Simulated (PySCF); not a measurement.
Input

```
import pyscf.grad
from pyscf import gto, dft

molecule = gto.Mole()
molecule.atom = 'mol.xyz'
molecule.basis = 'def2-tzvpd'
molecule.max_memory = 3720
molecule.verbose = 3
molecule.charge = -1
molecule.spin = 0
molecule.build()

myscf = dft.RKS(molecule)
myscf.xc = 'pbe0'
myscf = myscf.density_fit(auxbasis='def2-universal-jkfit')
myscf.conv_tol = 1e-09
myscf.max_cycle = 100
myscf.grids.level = 3
myscf.kernel()
if not myscf.converged:
    myscf = myscf.newton().run(myscf.mo_coeff, myscf.mo_occ)

e_tot = myscf.e_tot
print(f'total energy: {e_tot:.8f} hartree')
grad = myscf.Gradients().kernel()
myscf.analyze()
```

Launched as:

```sh
OMP_NUM_THREADS=2 python run.py
```

Geometry: PBE-D3(BJ)/def2-SVPD; the highest occupied orbital lies above zero, a sign that basis and functional describe the outermost electron poorly.

The calculation used PySCF, Gaussian-basis quantum chemistry of an isolated molecule with PySCF, energy and nuclear gradient, functional PBE0.

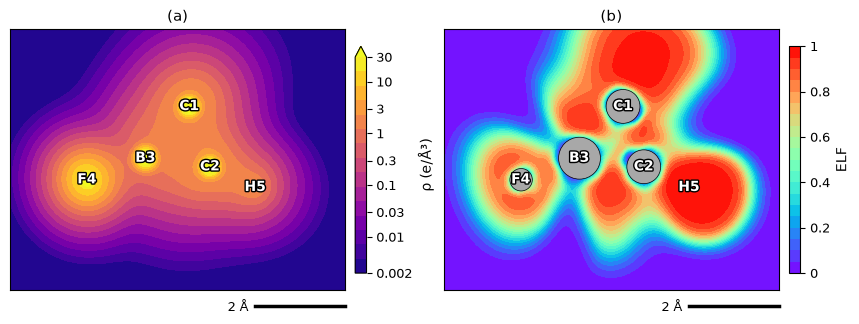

C$_{2}$HBF (charge −1). (a) electron density; (b) electron localisation function on the molecular plane. Grey discs cover the atomic cores in the ELF map.

**What does the map show?**

The plane passes through C, B, F and H nuclei. B–F (1.39 Å): the density is about 1.8 e/Å³ at the midpoint; the ELF peaks at about 0.85 between the atoms, as expected for a shared but strongly polarised pair. C–C (1.42 Å): ρ at the midpoint is about 1.9 e/Å³; the ELF peaks at about 0.85 between the atoms, as expected for localised, covalent bonding. C–B (1.44 Å): ρ at the midpoint is about 1.5 e/Å³; the ELF peaks at about 0.75 between the atoms (localised, covalent bonding). C–H (1.11 Å): ρ at the midpoint is about 1.9 e/Å³; the ELF climbs to about 1 towards the hydrogen, as it does in any bond to H; a covalent bond by its length. C–B (1.51 Å): ρ is about 1.5 e/Å³ halfway; the ELF peaks at about 0.85 between the atoms, as expected for a covalent bond. The ELF also peaks beside F4 and C1, away from the bonds: lone-pair regions.

Run time: the PySCF run behind this (5 atoms in its input) needed 23 s on 2 threads of Intel Xeon at 2.5 GHz (Skylake/Cascade Lake). The host was shared with other jobs, which can slow a run.
